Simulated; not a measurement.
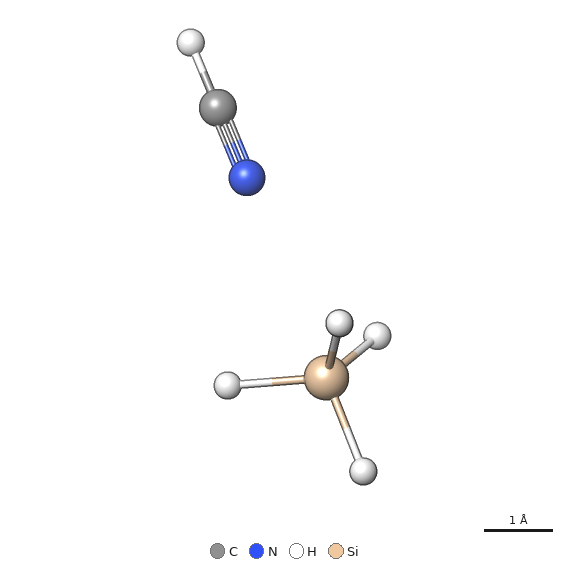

A ball-and-stick model of a molecule. Multiple sticks mark multiple bonds (one Kekulé form).

Computed geometry: PBE-D4/def2-SVP optimisation. No frequency run is at hand to confirm it as a minimum.

Question: Give the formula.

Answer: CH₅NSi, 8 atoms: 1 carbon, 5 hydrogen, 1 nitrogen and 1 silicon. Judged by distances it falls into 2 fragments: CHN, SiH4.

Question: Describe its rings.

Answer: It has no ring.

Question: Write the SMILES.

Answer: C#N.[SiH4]

The calculation behind this (8 atoms in its input) took 49 s (wall time) on 2 threads of Arm Neoverse N1. The host was shared with other jobs. The program was a development build.
